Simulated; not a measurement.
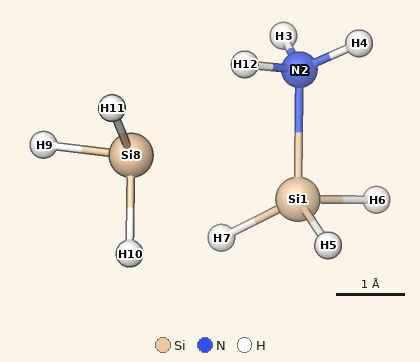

**Figure 1.** The starting structure (ball-and-stick view, seen at a tilt; atoms are numbered from 1 in the order of the input). Bond lengths as drawn: H–N 1.03 to 1.08 Å, H–Si 1.48 to 1.51 Å and N–Si 1.93 Å.

## Molecular dynamics of Si2NH9 (part 1 of 5)

Si2NH9, computed with RKS BLYP/def2-mTZVP.

It belongs to a series of runs on one base structure; here: dynamics from the highest image of the converged band. Figures and captions count atoms from 1; the log counts them from 0 in places.

The input:
```yaml
crystal:
  periodic: [false, false, false]
  atoms:
    - { symbol: Si, position_ang: [0.034295, 0.178574, 0.155011] }
    - { symbol: "N", position_ang: [-0.109959, 0.059802, 2.080603] }
    - { symbol: H, position_ang: [-1.066771, -0.145322, 2.41172] }
    - { symbol: H, position_ang: [0.234253, 0.88973, 2.594715] }
    - { symbol: H, position_ang: [1.388483, 0.579455, -0.278036] }
    - { symbol: H, position_ang: [-0.825579, 1.411479, 0.077871] }
    - { symbol: H, position_ang: [-0.676203, -0.860074, -0.622453] }
    - { symbol: Si, position_ang: [1.568802, -2.466934, 0.912018] }
    - { symbol: H, position_ang: [0.717639, -3.716381, 0.837691] }
    - { symbol: H, position_ang: [2.209298, -2.421572, -0.458562] }
    - { symbol: H, position_ang: [2.719718, -2.892248, 1.799218] }
    - { symbol: H, position_ang: [0.517223, -0.805308, 2.212901] }
basis:
  gaussian: { orbitals: def2-mTZVP }
hamiltonian:
  xc: blyp
md:
  timestep: 0.5
  n_steps: 200
  ensemble: nve
  temperature: 300.0
  initial_velocities: maxwell_boltzmann
  seed: 9418
```

Machine: 2 threads of Intel Xeon (Granite Rapids), 32 GiB of memory available, shared host.

Launch command:
```bash
dft run input.yaml --threads 2 --pin off --max-ram 3072MiB --backend cpu --events-out ev --progress --plain --runs-dir out
```

The program's output:
```
Engine: dft, x86_64-unknown-linux-gnu
Functional definition: BLYP
  parameter beta = 0.0042
  parameter a = 0.04918
  parameter b = 0.132
  parameter c = 0.2533
  parameter d = 0.349
  exchange = b88_x(beta = beta)
  correlation = lyp_c(a = a, b = b, c = c, d = d)
962 factors; their error is unknown
mean field evaluation 1: about -17380.9130 eV, gradient 6.3e1 eV
mean field evaluation 2: about -17367.7545 eV, gradient 9.5e1 eV
mean field evaluation 4: about -17388.9121 eV, gradient 5.5e0 eV
mean field evaluation 8: about -17389.0621 eV, gradient 1.1e-1 eV
mean field evaluation 16: about -17389.0405 eV, gradient 5.5e-5 eV
mean field -17389.04045138 eV, -639.0354498732 hartree, gradient 5.5e-5 eV, S^2 0.000000; 0 other end points of the search recorded, 0 dependent functions left out
the calculation of the forces begins
reference -17389.04086485 eV, -639.0354650679 hartree; 22, 22 occupied and 68, 68 virtual orbitals, 962 factors
md step     0: t =     0.00 fs  T =   300.0 K  F+E_penalty+E_count = -17389.04045138 eV  E_kin = 0.387780 eV  conserved = -17388.65267138 eV  (26 SCF iters)
these checks for a lower state are left out or cut short: starts, cluster_reference, orbital_swaps, neighbouring_geometries, increment
962 factors; their error is unknown
mean field -17389.02892303 eV, -639.0350262142 hartree, gradient 1.5e-5 eV, S^2 0.000000; 0 other end points of the search recorded, 0 dependent functions left out
the calculation of the forces begins
reference -17389.02933564 eV, -639.0350413775 hartree; 22, 22 occupied and 68, 68 virtual orbitals, 962 factors
md step     1: t =     0.50 fs  T =   291.3 K  F+E_penalty+E_count = -17389.02892303 eV  E_kin = 0.376558 eV  conserved = -17388.65236513 eV  (29 SCF iters)
[... from here on the SCF iterations and repeated set-up lines of each step are left out, up to the last step ...]
md step     2: t =     1.00 fs  T =   268.0 K  F+E_penalty+E_count = -17388.99825228 eV  E_kin = 0.346385 eV  conserved = -17388.65186680 eV  (29 SCF iters)
md step     3: t =     1.50 fs  T =   235.6 K  F+E_penalty+E_count = -17388.95582026 eV  E_kin = 0.304514 eV  conserved = -17388.65130587 eV  (28 SCF iters)
md step     4: t =     2.00 fs  T =   200.6 K  F+E_penalty+E_count = -17388.91015930 eV  E_kin = 0.259349 eV  conserved = -17388.65081011 eV  (28 SCF iters)
md step     5: t =     2.50 fs  T =   169.0 K  F+E_penalty+E_count = -17388.86891730 eV  E_kin = 0.218441 eV  conserved = -17388.65047603 eV  (28 SCF iters)
md step     6: t =     3.00 fs  T =   144.7 K  F+E_penalty+E_count = -17388.83732537 eV  E_kin = 0.186991 eV  conserved = -17388.65033449 eV  (28 SCF iters)
md step     7: t =     3.50 fs  T =   129.4 K  F+E_penalty+E_count = -17388.81766808 eV  E_kin = 0.167321 eV  conserved = -17388.65034723 eV  (28 SCF iters)
md step     8: t =     4.00 fs  T =   123.3 K  F+E_penalty+E_count = -17388.80981243 eV  E_kin = 0.159372 eV  conserved = -17388.65044089 eV  (29 SCF iters)
md step     9: t =     4.50 fs  T =   125.1 K  F+E_penalty+E_count = -17388.81229142 eV  E_kin = 0.161736 eV  conserved = -17388.65055512 eV  (28 SCF iters)
md step    10: t =     5.00 fs  T =   133.5 K  F+E_penalty+E_count = -17388.82323898 eV  E_kin = 0.172570 eV  conserved = -17388.65066908 eV  (28 SCF iters)
md step    11: t =     5.50 fs  T =   147.0 K  F+E_penalty+E_count = -17388.84075669 eV  E_kin = 0.189957 eV  conserved = -17388.65079974 eV  (28 SCF iters)
md step    12: t =     6.00 fs  T =   163.8 K  F+E_penalty+E_count = -17388.86271650 eV  E_kin = 0.211734 eV  conserved = -17388.65098234 eV  (29 SCF iters)
md step    13: t =     6.50 fs  T =   181.8 K  F+E_penalty+E_count = -17388.88628097 eV  E_kin = 0.235034 eV  conserved = -17388.65124691 eV  (29 SCF iters)
md step    14: t =     7.00 fs  T =   198.0 K  F+E_penalty+E_count = -17388.90750310 eV  E_kin = 0.255907 eV  conserved = -17388.65159568 eV  (29 SCF iters)
md step    15: t =     7.50 fs  T =   208.4 K  F+E_penalty+E_count = -17388.92136850 eV  E_kin = 0.269390 eV  conserved = -17388.65197820 eV  (30 SCF iters)
md step    16: t =     8.00 fs  T =   209.2 K  F+E_penalty+E_count = -17388.92263509 eV  E_kin = 0.270360 eV  conserved = -17388.65227547 eV  (28 SCF iters)
md step    17: t =     8.50 fs  T =   197.6 K  F+E_penalty+E_count = -17388.90767151 eV  E_kin = 0.255356 eV  conserved = -17388.65231594 eV  (28 SCF iters)
md step    18: t =     9.00 fs  T =   174.1 K  F+E_penalty+E_count = -17388.87696396 eV  E_kin = 0.225003 eV  conserved = -17388.65196075 eV  (28 SCF iters)
md step    19: t =     9.50 fs  T =   143.7 K  F+E_penalty+E_count = -17388.83696479 eV  E_kin = 0.185716 eV  conserved = -17388.65124897 eV  (28 SCF iters)
md step    20: t =    10.00 fs  T =   115.1 K  F+E_penalty+E_count = -17388.79921960 eV  E_kin = 0.148740 eV  conserved = -17388.65047916 eV  (31 SCF iters)
md step    21: t =    10.50 fs  T =    97.3 K  F+E_penalty+E_count = -17388.77579327 eV  E_kin = 0.125734 eV  conserved = -17388.65005924 eV  (29 SCF iters)
md step    22: t =    11.00 fs  T =    95.2 K  F+E_penalty+E_count = -17388.77329763 eV  E_kin = 0.123117 eV  conserved = -17388.65018020 eV  (29 SCF iters)
md step    23: t =    11.50 fs  T =   107.9 K  F+E_penalty+E_count = -17388.79009681 eV  E_kin = 0.139432 eV  conserved = -17388.65066441 eV  (29 SCF iters)
md step    24: t =    12.00 fs  T =   129.7 K  F+E_penalty+E_count = -17388.81876569 eV  E_kin = 0.167588 eV  conserved = -17388.65117812 eV  (28 SCF iters)
md step    25: t =    12.50 fs  T =   154.3 K  F+E_penalty+E_count = -17388.85092135 eV  E_kin = 0.199394 eV  conserved = -17388.65152718 eV  (29 SCF iters)
md step    26: t =    13.00 fs  T =   176.8 K  F+E_penalty+E_count = -17388.88028298 eV  E_kin = 0.228566 eV  conserved = -17388.65171695 eV  (29 SCF iters)
md step    27: t =    13.50 fs  T =   194.3 K  F+E_penalty+E_count = -17388.90292327 eV  E_kin = 0.251105 eV  conserved = -17388.65181844 eV  (29 SCF iters)
md step    28: t =    14.00 fs  T =   204.7 K  F+E_penalty+E_count = -17388.91643876 eV  E_kin = 0.264581 eV  conserved = -17388.65185727 eV  (29 SCF iters)
md step    29: t =    14.50 fs  T =   207.2 K  F+E_penalty+E_count = -17388.91962764 eV  E_kin = 0.267816 eV  conserved = -17388.65181158 eV  (29 SCF iters)
md step    30: t =    15.00 fs  T =   202.0 K  F+E_penalty+E_count = -17388.91279300 eV  E_kin = 0.261132 eV  conserved = -17388.65166124 eV  (28 SCF iters)
md step    31: t =    15.50 fs  T =   190.8 K  F+E_penalty+E_count = -17388.89801520 eV  E_kin = 0.246597 eV  conserved = -17388.65141796 eV  (30 SCF iters)
md step    32: t =    16.00 fs  T =   176.3 K  F+E_penalty+E_count = -17388.87894684 eV  E_kin = 0.227824 eV  conserved = -17388.65112242 eV  (31 SCF iters)
md step    33: t =    16.50 fs  T =   161.9 K  F+E_penalty+E_count = -17388.86015277 eV  E_kin = 0.209325 eV  conserved = -17388.65082821 eV  (31 SCF iters)
md step    34: t =    17.00 fs  T =   151.4 K  F+E_penalty+E_count = -17388.84623687 eV  E_kin = 0.195648 eV  conserved = -17388.65058928 eV  (30 SCF iters)
md step    35: t =    17.50 fs  T =   147.4 K  F+E_penalty+E_count = -17388.84095735 eV  E_kin = 0.190502 eV  conserved = -17388.65045557 eV  (30 SCF iters)
md step    36: t =    18.00 fs  T =   151.6 K  F+E_penalty+E_count = -17388.84641681 eV  E_kin = 0.195943 eV  conserved = -17388.65047332 eV  (29 SCF iters)
md step    37: t =    18.50 fs  T =   163.8 K  F+E_penalty+E_count = -17388.86235467 eV  E_kin = 0.211675 eV  conserved = -17388.65067929 eV  (29 SCF iters)
md step    38: t =    19.00 fs  T =   181.5 K  F+E_penalty+E_count = -17388.88563557 eV  E_kin = 0.234549 eV  conserved = -17388.65108622 eV  (29 SCF iters)
md step    39: t =    19.50 fs  T =   200.0 K  F+E_penalty+E_count = -17388.91018289 eV  E_kin = 0.258533 eV  conserved = -17388.65164964 eV  (29 SCF iters)
md step    40: t =    20.00 fs  T =   213.2 K  F+E_penalty+E_count = -17388.92782940 eV  E_kin = 0.275601 eV  conserved = -17388.65222887 eV  (29 SCF iters)
md step    41: t =    20.50 fs  T =   215.1 K  F+E_penalty+E_count = -17388.93061601 eV  E_kin = 0.278043 eV  conserved = -17388.65257341 eV  (29 SCF iters)
md step    42: t =    21.00 fs  T =   202.8 K  F+E_penalty+E_count = -17388.91460076 eV  E_kin = 0.262199 eV  conserved = -17388.65240209 eV  (29 SCF iters)
md step    43: t =    21.50 fs  T =   179.6 K  F+E_penalty+E_count = -17388.88383195 eV  E_kin = 0.232213 eV  conserved = -17388.65161900 eV  (29 SCF iters)
md step    44: t =    22.00 fs  T =   155.3 K  F+E_penalty+E_count = -17388.85128152 eV  E_kin = 0.200732 eV  conserved = -17388.65054932 eV  (28 SCF iters)
md step    45: t =    22.50 fs  T =   142.1 K  F+E_penalty+E_count = -17388.83359373 eV  E_kin = 0.183720 eV  conserved = -17388.64987397 eV  (29 SCF iters)
md step    46: t =    23.00 fs  T =   147.7 K  F+E_penalty+E_count = -17388.84101349 eV  E_kin = 0.190903 eV  conserved = -17388.65011007 eV  (29 SCF iters)
md step    47: t =    23.50 fs  T =   169.3 K  F+E_penalty+E_count = -17388.86995995 eV  E_kin = 0.218844 eV  conserved = -17388.65111592 eV  (29 SCF iters)
md step    48: t =    24.00 fs  T =   195.6 K  F+E_penalty+E_count = -17388.90506262 eV  E_kin = 0.252831 eV  conserved = -17388.65223210 eV  (30 SCF iters)
md step    49: t =    24.50 fs  T =   213.4 K  F+E_penalty+E_count = -17388.92875951 eV  E_kin = 0.275896 eV  conserved = -17388.65286316 eV  (30 SCF iters)
md step    50: t =    25.00 fs  T =   214.7 K  F+E_penalty+E_count = -17388.93033652 eV  E_kin = 0.277504 eV  conserved = -17388.65283298 eV  (29 SCF iters)
md step    51: t =    25.50 fs  T =   198.6 K  F+E_penalty+E_count = -17388.90904795 eV  E_kin = 0.256736 eV  conserved = -17388.65231209 eV  (30 SCF iters)
md step    52: t =    26.00 fs  T =   170.5 K  F+E_penalty+E_count = -17388.87195508 eV  E_kin = 0.220371 eV  conserved = -17388.65158415 eV  (30 SCF iters)
md step    53: t =    26.50 fs  T =   138.4 K  F+E_penalty+E_count = -17388.82976151 eV  E_kin = 0.178877 eV  conserved = -17388.65088411 eV  (31 SCF iters)
md step    54: t =    27.00 fs  T =   110.5 K  F+E_penalty+E_count = -17388.79313440 eV  E_kin = 0.142783 eV  conserved = -17388.65035118 eV  (31 SCF iters)
md step    55: t =    27.50 fs  T =    93.1 K  F+E_penalty+E_count = -17388.77038772 eV  E_kin = 0.120345 eV  conserved = -17388.65004292 eV  (30 SCF iters)
md step    56: t =    28.00 fs  T =    90.1 K  F+E_penalty+E_count = -17388.76641376 eV  E_kin = 0.116446 eV  conserved = -17388.64996785 eV  (30 SCF iters)
md step    57: t =    28.50 fs  T =   102.4 K  F+E_penalty+E_count = -17388.78242594 eV  E_kin = 0.132314 eV  conserved = -17388.65011222 eV  (31 SCF iters)
md step    58: t =    29.00 fs  T =   128.2 K  F+E_penalty+E_count = -17388.81611858 eV  E_kin = 0.165663 eV  conserved = -17388.65045539 eV  (27 SCF iters)
md step    59: t =    29.50 fs  T =   163.3 K  F+E_penalty+E_count = -17388.86200909 eV  E_kin = 0.211037 eV  conserved = -17388.65097230 eV  (31 SCF iters)
md step    60: t =    30.00 fs  T =   201.4 K  F+E_penalty+E_count = -17388.91192330 eV  E_kin = 0.260301 eV  conserved = -17388.65162225 eV  (29 SCF iters)
md step    61: t =    30.50 fs  T =   234.8 K  F+E_penalty+E_count = -17388.95579250 eV  E_kin = 0.303470 eV  conserved = -17388.65232270 eV  (29 SCF iters)
md step    62: t =    31.00 fs  T =   255.5 K  F+E_penalty+E_count = -17388.98312721 eV  E_kin = 0.330209 eV  conserved = -17388.65291840 eV  (29 SCF iters)
md step    63: t =    31.50 fs  T =   257.2 K  F+E_penalty+E_count = -17388.98557690 eV  E_kin = 0.332406 eV  conserved = -17388.65317085 eV  (29 SCF iters)
md step    64: t =    32.00 fs  T =   238.1 K  F+E_penalty+E_count = -17388.96059324 eV  E_kin = 0.307766 eV  conserved = -17388.65282715 eV  (29 SCF iters)
md step    65: t =    32.50 fs  T =   203.6 K  F+E_penalty+E_count = -17388.91499059 eV  E_kin = 0.263171 eV  conserved = -17388.65181952 eV  (29 SCF iters)
md step    66: t =    33.00 fs  T =   166.2 K  F+E_penalty+E_count = -17388.86539891 eV  E_kin = 0.214891 eV  conserved = -17388.65050744 eV  (29 SCF iters)
md step    67: t =    33.50 fs  T =   141.4 K  F+E_penalty+E_count = -17388.83236882 eV  E_kin = 0.182733 eV  conserved = -17388.64963546 eV  (29 SCF iters)
md step    68: t =    34.00 fs  T =   138.9 K  F+E_penalty+E_count = -17388.82926273 eV  E_kin = 0.179480 eV  conserved = -17388.64978282 eV  (28 SCF iters)
md step    69: t =    34.50 fs  T =   157.1 K  F+E_penalty+E_count = -17388.85391609 eV  E_kin = 0.203123 eV  conserved = -17388.65079293 eV  (29 SCF iters)
md step    70: t =    35.00 fs  T =   184.9 K  F+E_penalty+E_count = -17388.89089607 eV  E_kin = 0.238968 eV  conserved = -17388.65192848 eV  (29 SCF iters)
md step    71: t =    35.50 fs  T =   208.6 K  F+E_penalty+E_count = -17388.92220896 eV  E_kin = 0.269649 eV  conserved = -17388.65256010 eV  (29 SCF iters)
md step    72: t =    36.00 fs  T =   220.0 K  F+E_penalty+E_count = -17388.93688081 eV  E_kin = 0.284325 eV  conserved = -17388.65255591 eV  (29 SCF iters)
md step    73: t =    36.50 fs  T =   217.7 K  F+E_penalty+E_count = -17388.93353248 eV  E_kin = 0.281393 eV  conserved = -17388.65213952 eV  (29 SCF iters)
md step    74: t =    37.00 fs  T =   205.7 K  F+E_penalty+E_count = -17388.91748863 eV  E_kin = 0.265894 eV  conserved = -17388.65159477 eV  (29 SCF iters)
md step    75: t =    37.50 fs  T =   189.9 K  F+E_penalty+E_count = -17388.89658786 eV  E_kin = 0.245480 eV  conserved = -17388.65110786 eV  (29 SCF iters)
md step    76: t =    38.00 fs  T =   176.0 K  F+E_penalty+E_count = -17388.87820144 eV  E_kin = 0.227445 eV  conserved = -17388.65075627 eV  (29 SCF iters)
md step    77: t =    38.50 fs  T =   168.1 K  F+E_penalty+E_count = -17388.86782992 eV  E_kin = 0.217275 eV  conserved = -17388.65055534 eV  (29 SCF iters)
md step    78: t =    39.00 fs  T =   168.8 K  F+E_penalty+E_count = -17388.86868725 eV  E_kin = 0.218185 eV  conserved = -17388.65050209 eV  (30 SCF iters)
md step    79: t =    39.50 fs  T =   178.7 K  F+E_penalty+E_count = -17388.88164448 eV  E_kin = 0.231047 eV  conserved = -17388.65059749 eV  (30 SCF iters)
md step    80: t =    40.00 fs  T =   196.8 K  F+E_penalty+E_count = -17388.90518854 eV  E_kin = 0.254338 eV  conserved = -17388.65085074 eV  (29 SCF iters)
md step    81: t =    40.50 fs  T =   219.8 K  F+E_penalty+E_count = -17388.93533479 eV  E_kin = 0.284069 eV  conserved = -17388.65126609 eV  (29 SCF iters)
md step    82: t =    41.00 fs  T =   242.8 K  F+E_penalty+E_count = -17388.96568931 eV  E_kin = 0.313875 eV  conserved = -17388.65181423 eV  (29 SCF iters)
md step    83: t =    41.50 fs  T =   259.7 K  F+E_penalty+E_count = -17388.98809942 eV  E_kin = 0.335712 eV  conserved = -17388.65238707 eV  (29 SCF iters)
md step    84: t =    42.00 fs  T =   264.4 K  F+E_penalty+E_count = -17388.99452390 eV  E_kin = 0.341763 eV  conserved = -17388.65276117 eV  (29 SCF iters)
md step    85: t =    42.50 fs  T =   253.7 K  F+E_penalty+E_count = -17388.98055060 eV  E_kin = 0.327919 eV  conserved = -17388.65263183 eV  (29 SCF iters)
md step    86: t =    43.00 fs  T =   230.5 K  F+E_penalty+E_count = -17388.94981467 eV  E_kin = 0.298003 eV  conserved = -17388.65181118 eV  (29 SCF iters)
md step    87: t =    43.50 fs  T =   205.5 K  F+E_penalty+E_count = -17388.91623684 eV  E_kin = 0.265687 eV  conserved = -17388.65054991 eV  (29 SCF iters)
md step    88: t =    44.00 fs  T =   193.4 K  F+E_penalty+E_count = -17388.89963373 eV  E_kin = 0.250019 eV  conserved = -17388.64961519 eV  (30 SCF iters)
md step    89: t =    44.50 fs  T =   204.6 K  F+E_penalty+E_count = -17388.91420574 eV  E_kin = 0.264469 eV  conserved = -17388.64973624 eV  (29 SCF iters)
md step    90: t =    45.00 fs  T =   237.7 K  F+E_penalty+E_count = -17388.95807693 eV  E_kin = 0.307222 eV  conserved = -17388.65085529 eV  (29 SCF iters)
md step    91: t =    45.50 fs  T =   280.0 K  F+E_penalty+E_count = -17389.01415156 eV  E_kin = 0.361974 eV  conserved = -17388.65217744 eV  (29 SCF iters)
md step    92: t =    46.00 fs  T =   316.1 K  F+E_penalty+E_count = -17389.06158618 eV  E_kin = 0.408626 eV  conserved = -17388.65296040 eV  (29 SCF iters)
md step    93: t =    46.50 fs  T =   335.8 K  F+E_penalty+E_count = -17389.08701405 eV  E_kin = 0.433997 eV  conserved = -17388.65301706 eV  (29 SCF iters)
md step    94: t =    47.00 fs  T =   336.9 K  F+E_penalty+E_count = -17389.08802716 eV  E_kin = 0.435453 eV  conserved = -17388.65257379 eV  (29 SCF iters)
md step    95: t =    47.50 fs  T =   323.7 K  F+E_penalty+E_count = -17389.07032280 eV  E_kin = 0.418390 eV  conserved = -17388.65193303 eV  (29 SCF iters)
md step    96: t =    48.00 fs  T =   303.2 K  F+E_penalty+E_count = -17389.04323066 eV  E_kin = 0.391927 eV  conserved = -17388.65130318 eV  (29 SCF iters)
md step    97: t =    48.50 fs  T =   282.8 K  F+E_penalty+E_count = -17389.01636820 eV  E_kin = 0.365578 eV  conserved = -17388.65078983 eV  (27 SCF iters)
md step    98: t =    49.00 fs  T =   268.7 K  F+E_penalty+E_count = -17388.99777422 eV  E_kin = 0.347331 eV  conserved = -17388.65044366 eV  (30 SCF iters)
md step    99: t =    49.50 fs  T =   265.1 K  F+E_penalty+E_count = -17388.99293072 eV  E_kin = 0.342634 eV  conserved = -17388.65029700 eV  (30 SCF iters)
md step   100: t =    50.00 fs  T =   273.7 K  F+E_penalty+E_count = -17389.00415451 eV  E_kin = 0.353778 eV  conserved = -17388.65037673 eV  (29 SCF iters)
md step   101: t =    50.50 fs  T =   293.6 K  F+E_penalty+E_count = -17389.03015616 eV  E_kin = 0.379456 eV  conserved = -17388.65070026 eV  (30 SCF iters)
md step   102: t =    51.00 fs  T =   320.7 K  F+E_penalty+E_count = -17389.06583544 eV  E_kin = 0.414580 eV  conserved = -17388.65125550 eV  (30 SCF iters)
md step   103: t =    51.50 fs  T =   348.7 K  F+E_penalty+E_count = -17389.10262939 eV  E_kin = 0.450666 eV  conserved = -17388.65196294 eV  (29 SCF iters)
md step   104: t =    52.00 fs  T =   369.3 K  F+E_penalty+E_count = -17389.12996827 eV  E_kin = 0.477338 eV  conserved = -17388.65263001 eV  (29 SCF iters)
md step   105: t =    52.50 fs  T =   375.6 K  F+E_penalty+E_count = -17389.13843259 eV  E_kin = 0.485488 eV  conserved = -17388.65294448 eV  (29 SCF iters)
md step   106: t =    53.00 fs  T =   365.1 K  F+E_penalty+E_count = -17389.12452026 eV  E_kin = 0.471927 eV  conserved = -17388.65259374 eV  (29 SCF iters)
md step   107: t =    53.50 fs  T =   343.1 K  F+E_penalty+E_count = -17389.09500709 eV  E_kin = 0.443448 eV  conserved = -17388.65155909 eV  (29 SCF iters)
md step   108: t =    54.00 fs  T =   322.0 K  F+E_penalty+E_count = -17389.06659318 eV  E_kin = 0.416224 eV  conserved = -17388.65036934 eV  (30 SCF iters)
md step   109: t =    54.50 fs  T =   315.5 K  F+E_penalty+E_count = -17389.05763583 eV  E_kin = 0.407781 eV  conserved = -17388.64985465 eV  (30 SCF iters)
md step   110: t =    55.00 fs  T =   329.3 K  F+E_penalty+E_count = -17389.07600949 eV  E_kin = 0.425617 eV  conserved = -17388.65039251 eV  (30 SCF iters)
md step   111: t =    55.50 fs  T =   357.5 K  F+E_penalty+E_count = -17389.11366789 eV  E_kin = 0.462143 eV  conserved = -17388.65152492 eV  (29 SCF iters)
```

Run time: the BLYP/def2-mTZVP dynamics run behind this (12 atoms in its input) needed 2.6 min of wall time on 2 threads of Intel Xeon 6975P-C (Granite Rapids). The machine was shared with other jobs. The program was a development build.
